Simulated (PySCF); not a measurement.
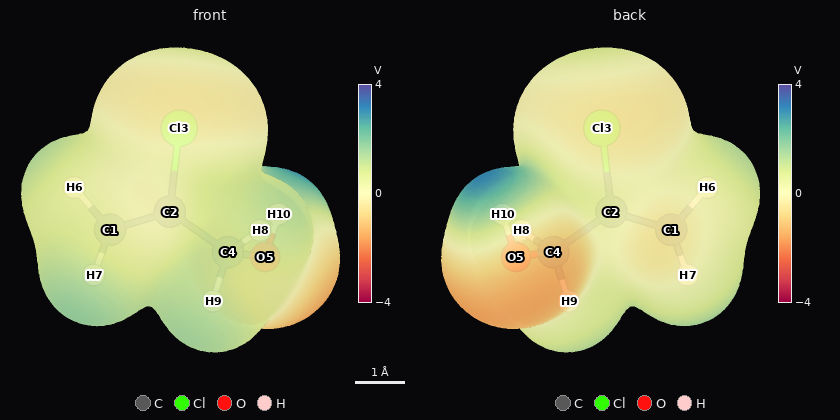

Figure. C3H5ClO (SMILES C=C(Cl)CO). The electrostatic potential painted on the density surface at 0.004 e/bohr³, seen from the front and from behind; red is negative and blue positive.

Geometry: GFN2-xTB, normal-mode sample at 300 K.

Computed with wB97X-D/def2-SVPD, SCF density, gas phase in PySCF.

```xyz
10

C    -1.3181   -0.6538    0.6302
C    -0.4626   -0.0477   -0.1889
Cl   -1.1377    0.4389   -1.7219
C     0.8798    0.4000    0.1354
O     1.9627   -0.0286   -0.6779
H    -2.3325   -0.8235    0.1479
H    -1.2395   -0.8357    1.6981
H     0.8069    1.5565    0.1060
H     1.0325    0.1745    1.2328
H     1.7819    0.2612   -1.5652
```

### Where is the surface potential most negative and most positive?

The most negative region (about −1.7 V) lies over O5, the most positive (about +3.0 V) over H10. Cl3 shows a σ-hole: about +0.9 V at the tip opposite its bond, against about −0.2 V on its flanks. O5 is the likeliest acceptor of a hydrogen bond.

Time and hardware: the TDDFT wB97X-D/def2-SVPD run behind this (10 atoms in its input) took 12 s on one thread of AMD EPYC 7R43, with a peak memory of 0.65 GiB. The host was shared with other jobs.
